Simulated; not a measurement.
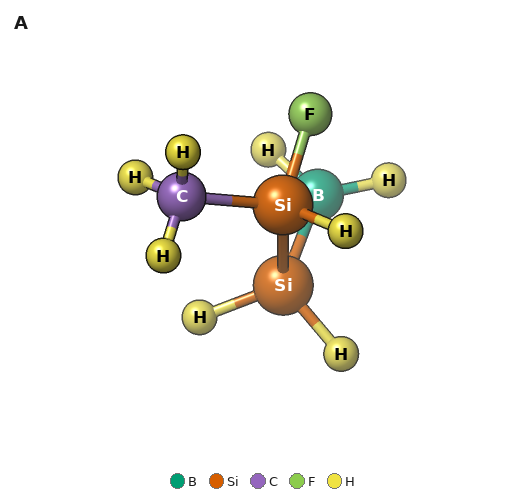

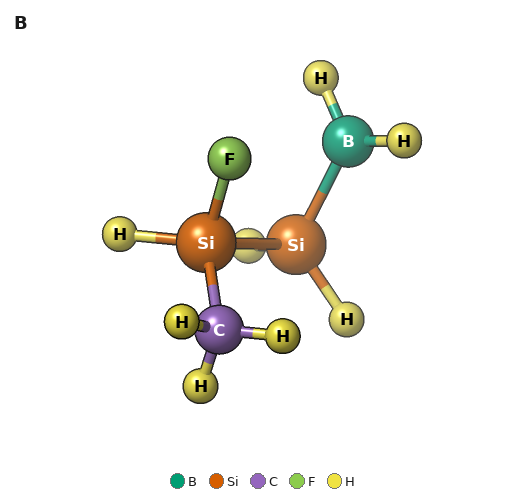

Distant atoms are faded towards the background colour. The computed structure is the end point of a PBE-D4/def2-SVP optimisation. No frequency run is at hand to confirm it as a minimum.

Q: Are A and B the same structure? If not, how do they differ?

A: No. They are enantiomers, mirror images that no rotation superimposes: A is B[SiH2][Si@H](C)F (R), B is B[SiH2][Si@@H](C)F (S). Their energies are equal.

Cost: the calculation behind this (13 atoms in its input) took 41 s of wall time on 4 threads of AMD EPYC 7B13. The host was shared with other jobs. The program was a development build.
